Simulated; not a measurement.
C6H7Br3Ti

The calculation's input:

```
crystal:
  periodic: [false, false, false]
  atoms:
    - {symbol: Ti, position_ang: [-0.314974, -0.442414, -1.367011]}
    - {symbol: C, position_ang: [0.367263, 0.510038, 0.680386]}
    - {symbol: C, position_ang: [1.242578, 1.720012, 0.693439]}
    - {symbol: C, position_ang: [-1.059447, 0.494563, 0.664629]}
    - {symbol: C, position_ang: [-1.496839, -0.852204, 0.619429]}
    - {symbol: C, position_ang: [-0.344114, -1.686828, 0.623634]}
    - {symbol: C, position_ang: [0.797939, -0.850272, 0.669729]}
    - {symbol: H, position_ang: [2.214793, 1.511714, 0.224024]}
    - {symbol: H, position_ang: [1.431009, 2.043808, 1.731501]}
    - {symbol: H, position_ang: [0.771137, 2.558391, 0.159810]}
    - {symbol: H, position_ang: [-1.698991, 1.376427, 0.642009]}
    - {symbol: H, position_ang: [-2.530281, -1.191130, 0.544031]}
    - {symbol: H, position_ang: [-0.342815, -2.774545, 0.551155]}
    - {symbol: H, position_ang: [1.835791, -1.181454, 0.649630]}
    - {symbol: Br, position_ang: [1.857727, -0.621428, -2.324354]}
    - {symbol: Br, position_ang: [-1.172482, 1.554672, -2.340117]}
    - {symbol: Br, position_ang: [-1.558303, -2.169358, -2.421915]}
basis:
  gaussian: {orbitals: def2-TZVP, fitting: {mean_field: def2-universal-jkfit}, initial_orbitals: start.molden}
hamiltonian: {xc: pbe0, dispersion: d4}
scf: {omitted_lower_state_checks: [starts]}
output: {orbitals: {seedname: orbitals}}
```

Launched as:

```sh
dft run in.yaml --threads 2 --pin off --events-out ev --progress --plain --max-ram 32768MiB --backend cuda --devices 0, --max-vram 18GiB
```

Geometry: r2SCAN-D4/def2-SVP.

These are results of an electronic-structure code, RKS PBE0-D4/def2-TZVP, not measurements.

Q: Predict the electron density and electron localisation function between the atoms.

A: C–C (1.42 Å): ρ at the midpoint is about 2 e/Å³; the ELF peaks at about 0.95 between the atoms: localised, covalent bonding.
C–H (1.09 Å): the density is about 2.1 e/Å³ at the midpoint; the ELF climbs to about 1 towards the hydrogen, as it does in any bond to H; a covalent bond by its length.
C–C (1.49 Å): ρ at the midpoint is about 1.8 e/Å³; the ELF peaks at about 0.95 between the atoms; a covalent bond.

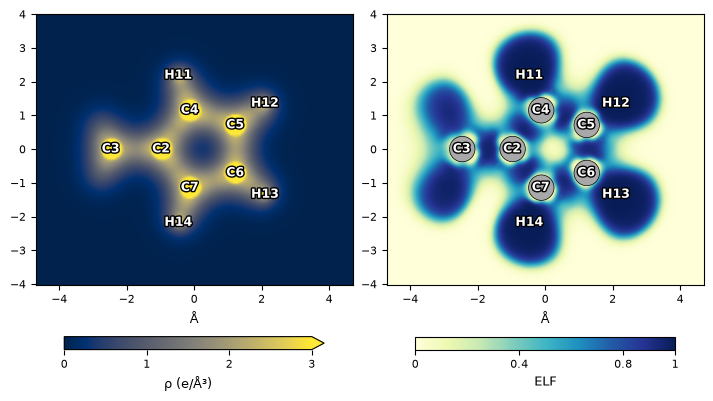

Computed electron density and electron localisation function on the plane of atoms C2, C4 and C5, in this order. Grey discs cover the atomic cores in the ELF map. 

Time and hardware: the PBE0-D4/def2-TZVP single point behind this (17 atoms in its input) took 5.5 s of wall time on one NVIDIA H100 GPU, with 2 threads of AMD EPYC 7R13. The host and GPU were shared with other jobs. The program was a development build.
